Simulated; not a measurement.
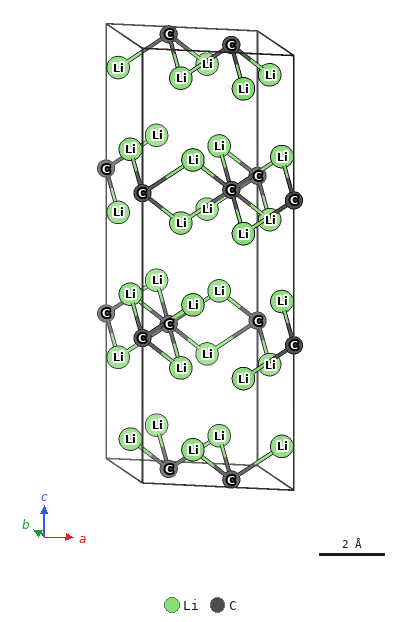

Figure 1. The structure (ball-and-stick view of the cell 3 times as large as that of the calculation, set on its symmetry axes, seen slightly off an axis).

Li₃C: single-point calculation

The run: single-point calculation of Li₃C (8 atoms in the cell). Method and program: DFT PBE, scalar-relativistic, plane waves, PAW, spin-polarised.

The structure was made by swapping elements on the sites of another compound; it need not be a known phase. It belongs to a series of runs on one base structure; here: anti-ScCl3 type (R-3, No. 148). Figures and captions count atoms from 1; the log counts them from 0 in places.

## Input file
```yaml
crystal:
  lattice:
    - [2.4470349228, 1.4127962713, 4.5434757339]
    - [-2.4470349228, 1.4127962713, 4.5434757339]
    - [0.0, -2.8255925428, 4.5434757339]
  atoms:
    - { symbol: Li, position: [0.082, 0.4153, 0.7487] }
    - { symbol: Li, position: [0.7487, 0.082, 0.4153] }
    - { symbol: Li, position: [0.4153, 0.7487, 0.082] }
    - { symbol: Li, position: [0.918, 0.5847, 0.2513] }
    - { symbol: Li, position: [0.2513, 0.918, 0.5847] }
    - { symbol: Li, position: [0.5847, 0.2513, 0.918] }
    - { symbol: C, position: [0.3333, 0.3333, 0.3333], spin: 1.0 }
    - { symbol: C, position: [0.6667, 0.6667, 0.6667], spin: 1.0 }
basis:
  ecutwfc: 420
kpoints:
  mp_grid: { grid: [6, 6, 6] }
hamiltonian:
  xc: pbe
scf:
  occupations: { method: gaussian, width: 0.1 }
  lower_state_search: "off"
output:
  forces: true
  stress: true
  eigenvalues: true
  populations: true
magnetization:
  spin_polarized: true
```

Hardware: 1 thread of Intel Xeon (Granite Rapids), 192 GiB of memory available, shared host.

Run as:
```bash
dft run input.yaml --threads 1 --pin off --max-ram 2560MiB --backend cpu --events-out ev --progress --plain --runs-dir out
```

## What the program printed
```
Engine: dft, x86_64-unknown-linux-gnu
Pseudopotentials: kind: paw
Pseudopotential: Li, paw, valence charge 3, recommended cutoff 420 eV (normal), Li.paw
Pseudopotential: C, paw, valence charge 4, recommended cutoff 420 eV (normal), C.paw
Functional definition: PBE
  parameter kappa = 0.804
  parameter beta = 0.06672455060314922
  exchange = pbe_x(kappa = kappa, mu = beta*pi^2/3)
  correlation = pbe_c(beta = beta)
Crystal: 8 atoms, lattice volume = 94.245 Å³
Basis set: ecut = 420 eV, 1839 PW (Γ), exchange–correlation on 72×72×72 points (8 copies of the dense FFT grid, shifted against one another)
Bands: 22, of which v1, the nominal top of the filled ones, is band 13 counted from 1 (12 counted from 0)
Symmetry: 6 space group operations
Space group: R-3 (ITA 148), of the structure as read, at distance tolerance 4.6e-5 Å
Magnetic group: BNS 148.17 (UNI 1247), of the structure as read, at distance tolerance 4.6e-5 Å
k-points: 40 of 216
Non-local potential: Li, projectors of the file, l = 0: 3, l = 1: 2, l = 2: 1
Non-local potential: C, projectors of the file, l = 0: 2, l = 1: 2, l = 2: 1
PAW form: soft (Blöchl's): semilocal exchange-correlation on the pseudo side does not see the compensation charge
PAW one-centre angular grid: Li, 110 points (default); XC on 64 Gauss nodes
PAW one-centre angular grid: C, 110 points (default); XC on 64 Gauss nodes
Initial density: superposition of atomic densities (chi_scale 0.1, normalization cell, long waves kept (reshape's long-wave potential 0.05 eV rms))
Starting moments: Σ|m| = 2 μB on 2 of 8 sites
Initial wavefunctions: pseudopotential atomic-orbital guess
Functional: x = pbe(κ = 0.804, μ = 0.2195149727645171), c = pbe(β = 0.06672455060314922)
SCF iter   1: F=—  HF=-1726.113634 eV  |F-HF|=—  |Δ(HF+E_count)|=         —  Δρ=3.53e-2 (↑2.17e-2 ↓3.53e-2)  dr2=8.17e0  dr2_m=8.33e-2  M=1.053 μB ∫|m|=1.334 μB  β_m=0.30  ethr=3.10e-3  ⟨swp⟩=6.0  Hψ=8248  notcnv=0  defer=33
preconditioner: auto → Kerker (q_TF=auto, 2.201 Å⁻¹)  [metal: Δε(μ)=0.026 eV  Ē_g=8.849 eV  σ=0.100 eV  W_gap=0.15  n_scr=14 (ndim 8)  ℏωp=14.3 eV  f_vac=0.000  D(μ)=3.27/eV (n_scr^D=20)]
spin=Collinear: Kerker preconditioning applied to the charge; magnetization (m = ρ↑ − ρ↓) channel mixes plain (no charge-response kernel on spin).
SCF iter   2: F=—  HF=-1725.011913 eV  |F-HF|=—  |Δ(HF+E_count)|=    1.10e0  Δρ=2.21e-2 (↑1.21e-2 ↓2.21e-2)  dr2=2.44e0  dr2_m=9.84e-2  M=0.725 μB ∫|m|=1.049 μB  β_m=0.30  ethr=3.10e-3  ⟨swp⟩=2.4  Hψ=3102  notcnv=0  defer=235
SCF iter   3: F=—  HF=-1724.610478 eV  |F-HF|=—  |Δ(HF+E_count)|=   4.01e-1  Δρ=1.28e-2 (↑1.28e-2 ↓8.78e-3)  dr2=2.97e-1  dr2_m=5.27e-2  M=0.793 μB ∫|m|=1.016 μB  β_m=0.30  ethr=3.10e-3  ⟨swp⟩=2.1  Hψ=2284  notcnv=0  defer=234
SCF iter   4: F=—  HF=-1724.545814 eV  |F-HF|=—  |Δ(HF+E_count)|=   6.47e-2  Δρ=7.73e-3 (↑7.73e-3 ↓6.05e-3)  dr2=1.32e-2  dr2_m=3.90e-2  M=0.683 μB ∫|m|=0.906 μB  β_m=0.30  ethr=1.14e-3  ⟨swp⟩=2.8  Hψ=3089  notcnv=0  defer=233
SCF iter   5: F=—  HF=-1724.562694 eV  |F-HF|=—  |Δ(HF+E_count)|=   1.69e-2  Δρ=6.28e-3 (↑6.28e-3 ↓6.24e-3)  dr2=2.77e-3  dr2_m=3.27e-2  M=0.575 μB ∫|m|=0.806 μB  β_m=0.30  ethr=5.08e-5  ⟨swp⟩=1.9  Hψ=2108  notcnv=0  defer=233
SCF iter   6: F=—  HF=-1724.578724 eV  |F-HF|=—  |Δ(HF+E_count)|=   1.60e-2  Δρ=5.74e-3 (↑5.66e-3 ↓5.74e-3)  dr2=3.07e-4  dr2_m=2.80e-2  M=0.478 μB ∫|m|=0.713 μB  β_m=0.30  ethr=1.07e-5  ⟨swp⟩=2.1  Hψ=2184  notcnv=0  defer=233
SCF iter   7: F=—  HF=-1724.591900 eV  |F-HF|=—  |Δ(HF+E_count)|=   1.32e-2  Δρ=5.26e-3 (↑5.26e-3 ↓5.19e-3)  dr2=1.45e-4  dr2_m=2.36e-2  M=0.395 μB ∫|m|=0.632 μB  β_m=0.30  ethr=1.18e-6  ⟨swp⟩=2.0  Hψ=2138  notcnv=0  defer=233
SCF iter   8: F=—  HF=-1724.602747 eV  |F-HF|=—  |Δ(HF+E_count)|=   1.08e-2  Δρ=4.71e-3 (↑4.71e-3 ↓4.67e-3)  dr2=2.73e-4  dr2_m=1.90e-2  M=0.331 μB ∫|m|=0.564 μB  β_m=0.30  ethr=5.56e-7  ⟨swp⟩=2.0  Hψ=2133  notcnv=0  defer=233
SCF iter   9: F=—  HF=-1724.611398 eV  |F-HF|=—  |Δ(HF+E_count)|=   8.65e-3  Δρ=4.31e-3 (↑3.94e-3 ↓4.31e-3)  dr2=1.11e-3  dr2_m=1.47e-2  M=0.281 μB ∫|m|=0.508 μB  β_m=0.30  ethr=5.56e-7  ⟨swp⟩=3.0  Hψ=2814  notcnv=0  defer=233
SCF iter  10: F=—  HF=-1724.617879 eV  |F-HF|=—  |Δ(HF+E_count)|=   6.48e-3  Δρ=3.59e-3 (↑3.59e-3 ↓3.58e-3)  dr2=8.57e-4  dr2_m=1.10e-2  M=0.244 μB ∫|m|=0.460 μB  β_m=0.30  ethr=5.56e-7  ⟨swp⟩=2.0  Hψ=2133  notcnv=0  defer=233
SCF iter  11: F=—  HF=-1724.622806 eV  |F-HF|=—  |Δ(HF+E_count)|=   4.93e-3  Δρ=3.14e-3 (↑3.06e-3 ↓3.14e-3)  dr2=1.26e-3  dr2_m=8.22e-3  M=0.214 μB ∫|m|=0.418 μB  β_m=0.30  ethr=5.56e-7  ⟨swp⟩=2.0  Hψ=2134  notcnv=0  defer=233
Mixer restart at iter 11: flushing history
spin-set hold released at iteration 11 (site moments contracting): the magnetisation degrees of freedom join the quasi-Newton model from the next iteration; the mixer history was flushed
SCF iter  12: F=—  HF=-1724.626320 eV  |F-HF|=—  |Δ(HF+E_count)|=   3.51e-3  Δρ=2.69e-3 (↑2.65e-3 ↓2.69e-3)  dr2=1.02e-3  dr2_m=6.08e-3  M=0.191 μB ∫|m|=0.382 μB  β_m=0.35  ethr=5.56e-7  ⟨swp⟩=2.0  Hψ=2132  notcnv=0  defer=232
SCF iter  13: F=—  HF=-1724.634467 eV  |F-HF|=—  |Δ(HF+E_count)|=   8.15e-3  Δρ=1.36e-3 (↑1.36e-3 ↓1.35e-3)  dr2=2.79e-4  dr2_m=1.57e-3  M=0.114 μB ∫|m|=0.248 μB  β_m=0.75  ethr=5.56e-7  ⟨swp⟩=3.5  Hψ=3178  notcnv=0  defer=232
SCF iter  14: F=—  HF=-1724.638266 eV  |F-HF|=—  |Δ(HF+E_count)|=   3.80e-3  Δρ=2.87e-4 (↑2.87e-4 ↓2.43e-4)  dr2=2.00e-5  dr2_m=5.87e-5  M=0.024 μB ∫|m|=0.077 μB  β_m=0.88  ethr=5.56e-7  ⟨swp⟩=3.7  Hψ=3264  notcnv=0  defer=231
SCF iter  15: F=—  HF=-1724.638558 eV  |F-HF|=—  |Δ(HF+E_count)|=   2.92e-4  Δρ=1.09e-4 (↑9.77e-5 ↓1.09e-4)  dr2=1.04e-5  dr2_m=8.02e-6  M=0.008 μB ∫|m|=0.034 μB  β_m=0.94  ethr=7.68e-8  ⟨swp⟩=2.0  Hψ=2416  notcnv=0  defer=232
SCF iter  16: F=—  HF=-1724.638615 eV  |F-HF|=—  |Δ(HF+E_count)|=   5.75e-5  Δρ=1.02e-4 (↑1.02e-4 ↓3.08e-5)  dr2=1.48e-5  dr2_m=3.64e-6  M=0.006 μB ∫|m|=0.020 μB  β_m=0.84  ethr=4.00e-8  ⟨swp⟩=2.0  Hψ=2123  notcnv=0  defer=232
SCF iter  17: F=—  HF=-1724.638633 eV  |F-HF|=—  |Δ(HF+E_count)|=   1.81e-5  Δρ=3.78e-5 (↑3.78e-5 ↓3.14e-5)  dr2=7.19e-7  dr2_m=1.00e-6  M=0.003 μB ∫|m|=0.009 μB  β_m=0.92  ethr=4.00e-8  ⟨swp⟩=2.0  Hψ=2025  notcnv=0  defer=232
iter 18 did not close the SCF: its close was put off for a magnetic moment that had not settled (scf_convergence_deferred on its scf_iter line)
SCF iter  18: F=-1724.638639 eV  HF=-1724.638639 eV  |F-HF|=1.35e-8  |Δ(HF+E_count)|=   5.68e-6  Δρ=5.50e-6 (↑4.03e-6 ↓5.50e-6)  dr2=2.63e-8  dr2_m=1.61e-8  M=0.000 μB ∫|m|=0.001 μB  β_m=0.96  ethr=3.85e-10  ⟨swp⟩=7.4  Hψ=8884  notcnv=0
iter 19 did not close the SCF: its close was put off for a magnetic moment that had not settled (scf_convergence_deferred on its scf_iter line)
SCF iter  19: F=-1724.638639 eV  HF=-1724.638639 eV  |F-HF|=2.48e-9  |Δ(HF+E_count)|=   3.97e-8  Δρ=1.02e-6 (↑1.02e-6 ↓1.02e-6)  dr2=9.03e-10  dr2_m=7.44e-10  M=-0.000 μB ∫|m|=0.000 μB  β_m=0.98  ethr=1.01e-10  ⟨swp⟩=1.6  Hψ=4344  notcnv=0
SCF iter  20: F=-1724.638639 eV  HF=-1724.638639 eV  |F-HF|=6.18e-11  |Δ(HF+E_count)|=   6.74e-9  Δρ=1.69e-7 (↑1.69e-7 ↓1.21e-7)  dr2=6.55e-11  dr2_m=9.57e-12  M=0.000 μB ∫|m|=0.000 μB  ethr=3.47e-12  ⟨swp⟩=1.0  Hψ=4799  notcnv=0
WARN: the starting moments were not kept: the SCF closed with an absolute magnetisation of 2.5e-5 μB, where they sum to 2 μB in size (2 sites). That is at most 0.1 of that sum. Measured as dr2_m measures the in/out step, that magnetisation stands 4.6e-11 eV from none, at or under the dr2_threshold of 1.0e-7 eV: it is no larger than a step whose dr2_m would equal this threshold. The system may hold no moment; this SCF shows only that its start led to no more than that. To try another start: raise the starting moments (crystal.atoms[].spin, magnetization.per_species, magnetization.initial_magnetization, or on a non-collinear deck that types none of these the spinor_matrix: blocks that start its atoms; where the total moment is fixed, keep their sum and leave initial_magnetization as it is; typed ones take the place of any that the run laid by itself, positive ones on a crystal's lanthanoids without a Hubbard term where scf.initial_density.shell_occupations: [] is typed) or, if the notice of its spin-set hold's release reads "site moments contracting" or "site moments show no strong build", lengthen the hold (scf.mixing.spin_hold: { on: { confirm: 4 } }). Each may lead to a state that holds a moment. A second SCF, from the converged charge density, with the starting moments and any scf.initial_density.shell_occupations laid on it anew, would have followed, and was not run: the deck does not ask for one (magnetization.retry_lost_moments is false, the default). To let it run, set magnetization.retry_lost_moments: true and run the deck again, where that key's refused combinations let it; where memory then withholds it, that run's warning says so.
SCF 1 converged in 20 iterations: F = -1724.638639 eV  dr2 = 6.55e-11
  greatest PAW one-centre occupation: 1.000 electrons in one spin orbital (limit 2), on the Li atom at site 5 (counted from 0), in its partial waves of l = 0
```

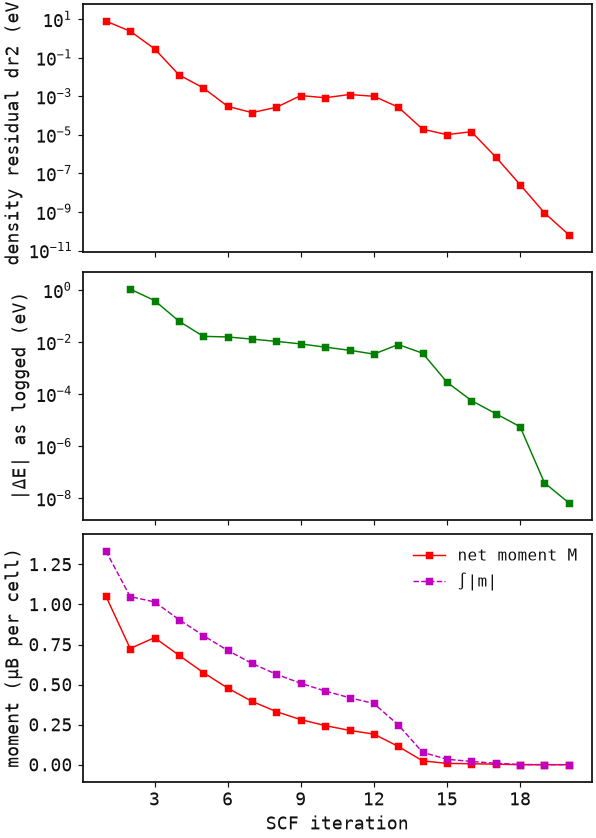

Figure 2. Convergence of the self-consistent field: density residual dr2, size of the energy change and magnetic moment against the SCF iteration. The residual comes down, with one marked jump up, by a factor of about 4, at step 9. The net moment goes from 1.1 to 0.0 μB per cell, and ∫|m| falls to zero.

```
SCF converged after 20 iterations
Magnetization: 0.0000 μB (13.0000 up, 13.0000 down)
Absolute magnetization: 0.0000 μB (∫|ρ↑−ρ↓|, with the PAW one-centre terms)
Spin contamination: 0.0000 ħ² per cell (⟨S²⟩ above its minimum at these occupations)
Per-site moments (μB) at R_I (Å): [(-4.724152893915435e-8, 0.8156468913824477), (-4.724152889958268e-8, 0.8156468913824477), (-4.724152890728157e-8, 0.8156468913824476), (-4.724152886715505e-8, 0.8156468913824475), (-4.7241528943655473e-8, 0.8156468913824476), (-4.7241528919266913e-8, 0.8156468913824477), (4.248186216040144e-6, 0.8156468913824475), (4.2481862160352275e-6, 0.8156468913824476)]
Free energy (F): -1724.638639 eV
Harris-Foulkes:  -1724.638639 eV  (|F-HF|=6.18e-11)
Internal energy: -1724.626455 eV  (E = F + TS)
E sigma→0 (E₀):  -1724.632547 eV
Entropy (-TS):   -0.012185 eV (-1.523 meV/atom)
Fermi energy:    3.104102 eV
--- Per-component energies (eV) ---
  E_band       = -513.728610
  E_kinetic    = 303.956867
  E_local      = -1011.420410  (includes V_loc(G=0)·N_el)
  E_nonlocal   = -141.901058
  E_hartree    = 311.208879
  E_xc         = -159.035865
  E_vxc        = -200.102789  (∫ρ·V_xc dr)
  E_paw        = -322.819889  (= ΣΔE_a)
  E_vpaw       = -86.678968  (= ΣTr[D̂ρ^β])
  E_aug_tail   = 0.000034  (compensation charges beyond the density's cutoff)
  E_ewald      = -704.615012
  E_smearing   = -0.012185  (= −TS)
  E_closure    = -0.000000  (closes the sum)
  Σ components = -1724.638639   (vs F -1724.638639, Δ=0.00e0)
--- Forces (eV/Å), atoms counted from 1 ---
  atom   1  Li     0.00973185     0.04730733     0.04281888
  atom   2  Li    -0.04583527    -0.01522564     0.04281888
  atom   3  Li     0.03610342    -0.03208169     0.04281888
  atom   4  Li    -0.00973185    -0.04730733    -0.04281888
  atom   5  Li     0.04583527     0.01522564    -0.04281888
  atom   6  Li    -0.03610342     0.03208169    -0.04281888
  atom   7  C      0.00000000     0.00000000    -0.14442476
  atom   8  C     -0.00000000    -0.00000000     0.14442476
  max |Σ_I F_I| component: 9.25e-18 eV/Å
--- Stress (GPa, compression-positive) ---
        7.884618      -0.000000      -0.000000
        0.000000       7.884618       0.000000
       -0.000000       0.000000       4.617871
  P = ⅓ Tr σ = 6.7957 GPa (67.957 kbar)
--- Band table (eV; the first three rows and the last of 80) ---
  k-point 0 ↑: bands = ["-42.0552", "-41.9971", "-41.9882", "-41.9882", "-41.9868", "-41.9868", "-6.8664", "-4.7209", "0.9161", "0.9161", "1.4274", "1.8088", "2.1701", "3.0036", "3.0036", "5.1224", "6.9975", "7.9741", "7.9741", "8.3892", "8.3892", "11.5924"]
  k-point 1 ↑: bands = ["-42.0506", "-41.9957", "-41.9934", "-41.9907", "-41.9867", "-41.9852", "-6.7744", "-4.9124", "0.7474", "1.0222", "1.3557", "1.8940", "2.1200", "2.8692", "3.4289", "5.5395", "6.3921", "7.2694", "7.8151", "9.0113", "9.7212", "11.3897"]
  k-point 2 ↑: bands = ["-42.0380", "-42.0052", "-41.9929", "-41.9921", "-41.9887", "-41.9853", "-6.5242", "-5.3419", "0.4678", "0.8280", "1.4608", "1.7512", "2.6798", "3.1695", "4.0695", "4.8214", "6.2183", "7.0860", "7.6835", "9.5423", "11.1139", "11.6736"]
  k-point 39 ↓: bands = ["-42.0312", "-42.0211", "-41.9881", "-41.9881", "-41.9869", "-41.9869", "-6.8100", "-4.7743", "-0.2546", "0.9344", "0.9344", "2.5012", "3.0255", "3.0255", "4.1905", "4.3998", "8.0103", "8.0103", "8.5813", "8.5813", "8.8657", "10.7340"]
--- Löwdin populations: 8 sites ---
  site symbol       q [e]    m [muB]
     0     Li      2.4376    -0.0000
     1     Li      2.4376    -0.0000
     2     Li      2.4376    -0.0000
     3     Li      2.4376    -0.0000
     4     Li      2.4376    -0.0000
     5     Li      2.4376    -0.0000
     6      C      5.3913     0.0000
     7      C      5.3913     0.0000
  spilling = 0.022771 (of n_electrons = 26.000000)
```

## File populations.tsv
```
# site	symbol	l	j	q_up	q_dn
# orbitals = lowdin
# n_electrons = 26.000000
# spilling = 0.022771
0	Li	0_1S	-	0.971225	0.971225
0	Li	0_2S	-	0.247550	0.247551
1	Li	0_1S	-	0.971225	0.971225
1	Li	0_2S	-	0.247550	0.247551
2	Li	0_1S	-	0.971225	0.971225
2	Li	0_2S	-	0.247550	0.247551
3	Li	0_1S	-	0.971225	0.971225
3	Li	0_2S	-	0.247550	0.247551
4	Li	0_1S	-	0.971225	0.971225
4	Li	0_2S	-	0.247550	0.247551
5	Li	0_1S	-	0.971225	0.971225
5	Li	0_2S	-	0.247550	0.247551
6	C	0_2S	-	0.870051	0.870051
6	C	1_2P	-	1.825615	1.825608
7	C	0_2S	-	0.870051	0.870051
7	C	1_2P	-	1.825615	1.825608
```

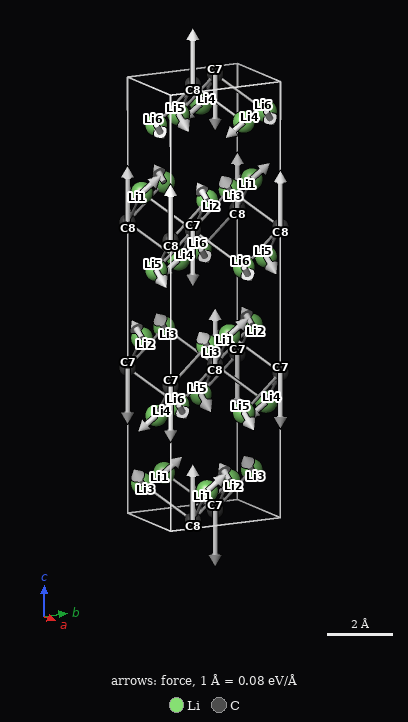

Figure 3. Forces on the atoms as white arrows (ball-and-stick view of the cell 3 times as large as that of the calculation, set on its symmetry axes, seen slightly off an axis; atoms are numbered from 1 in the order of the input). The largest act on C7, C8 (0.14 eV/Å); all 6 Li atoms (0.06 eV/Å). The geometry is not a stationary point of this energy.

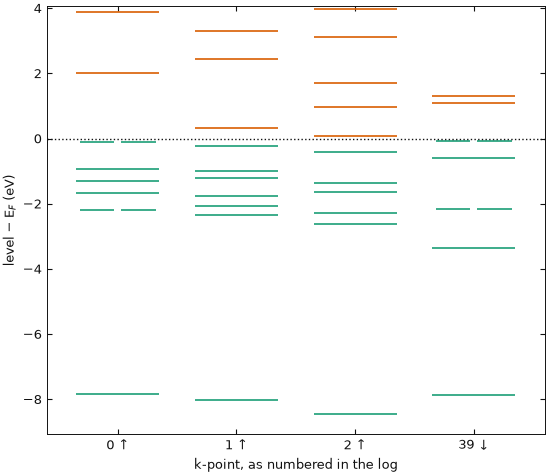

Figure 4. Kohn–Sham levels near the Fermi level (dotted) at the few k-points that the log prints; levels within 0.02 eV of each other stand side by side. The system is metallic on the full mesh.

## Summary

```json
{"quantity": "outcome", "value": "converged"}
{"quantity": "space group (tolerance 0.01 Å)", "value": "R-3 (148)"}
{"quantity": "electrons treated", "value": "26"}
{"quantity": "free energy", "value": "−1724.6386 eV"}
{"quantity": "Fermi energy", "value": "3.104 eV"}
{"quantity": "gap on the k-point mesh", "value": "none (metallic)"}
{"quantity": "net moment of the cell", "value": "0.00 μB"}
{"quantity": "integrated absolute moment", "value": "0.00 μB"}
{"quantity": "pressure", "value": "6.80 GPa"}
{"quantity": "largest force (length of the vector)", "value": "0.144 eV/Å"}
{"quantity": "wall time", "value": "9.8 s"}
{"quantity": "peak memory", "value": "0.44 GiB"}
```

## Notes

Warnings of the run: some starting moments were not kept. The cell is under a pressure of 6.8 GPa at this level, so it is not at its equilibrium volume.
